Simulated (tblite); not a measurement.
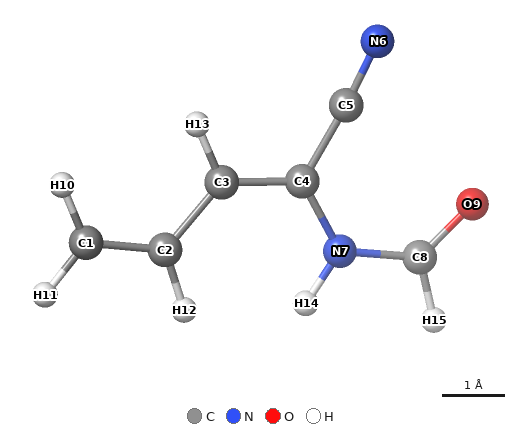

C₆H₆N₂O, before the relaxation. The picture is a ball-and-stick view, seen at a tilt.

The calculation used tblite, GFN2-xTB geometry optimisation, gas phase.

```xyz
15

C     2.8941   -0.3006    0.7845
C     1.5988   -0.4803    0.4369
C     0.7139    0.6138    0.1704
C    -0.5995    0.5732   -0.1907
C    -1.2717    1.8184   -0.3984
N    -1.7336    2.8747   -0.5679
N    -1.2676   -0.6348   -0.3251
C    -2.5821   -0.7994   -0.6668
O    -3.4062    0.0577   -0.9210
H     3.3248    0.6889    0.8755
H     3.5304   -1.1476    0.9871
H     1.2384   -1.5092    0.3859
H     1.1572    1.6076    0.2665
H    -0.7448   -1.4882   -0.1551
H    -2.8566   -1.8663   -0.7038
```

**Where does the relaxation end?**

The energy falls by 2.40 kcal/mol in 43 geometry steps. The atom that moves furthest after the best rigid fit is O9 (0.14 Å). Largest moves by element: O 0.14 Å, N 0.09 Å, C 0.08 Å, H 0.07 Å. Some distances before and after: C1–C2 1.353 → 1.333 Å, C5–N6 1.165 → 1.146 Å, C8–O9 1.216 → 1.199 Å, C4–C5 1.430 → 1.419 Å. Among the angles between lasting bonds that change: C8–N7–H14 115.8° → 119.3°, O9–C8–H15 120.4° → 123.6°, C3–C4–N7 121.1° → 124.2°.

Step by step:

```csv
step,"E − E(0), kcal/mol"
0,0.00
1,1.63
2,-1.29
3,-1.41
4,-1.81
5,-1.94
6,-2.04
7,-2.08
8,-2.11
9,-2.17
10,-2.21
12,-2.27
13,-2.30
15,-2.34
17,-2.36
19,-2.37
20,-2.38
22,-2.38
24,-2.39
26,-2.39
27,-2.40
29,-2.40
31,-2.40
33,-2.40
34,-2.40
36,-2.40
38,-2.40
40,-2.40
41,-2.40
43,-2.40
```

Final geometry:

```xyz
15

C     2.8870   -0.2887    0.7860
C     1.6104   -0.4701    0.4473
C     0.7183    0.6211    0.1714
C    -0.5875    0.5288   -0.1770
C    -1.2905    1.7399   -0.4065
N    -1.7297    2.7876   -0.5595
N    -1.2750   -0.6727   -0.3228
C    -2.5876   -0.7684   -0.6722
O    -3.3166    0.1559   -0.8976
H     3.3105    0.6980    0.8680
H     3.5437   -1.1160    0.9899
H     1.2260   -1.4801    0.3766
H     1.1386    1.6137    0.2515
H    -0.7457   -1.5153   -0.1533
H    -2.9065   -1.8258   -0.7239
```

After the run, drawn alike:

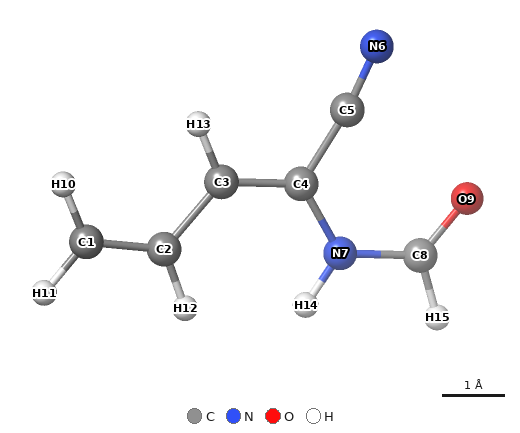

Timing: the GFN2-xTB geometry optimisation behind this (15 atoms in its input) needed 0.39 s of wall time on one thread of Arm Neoverse N1, with a peak memory of 0.18 GiB. The host was shared with other jobs, which can slow a run.
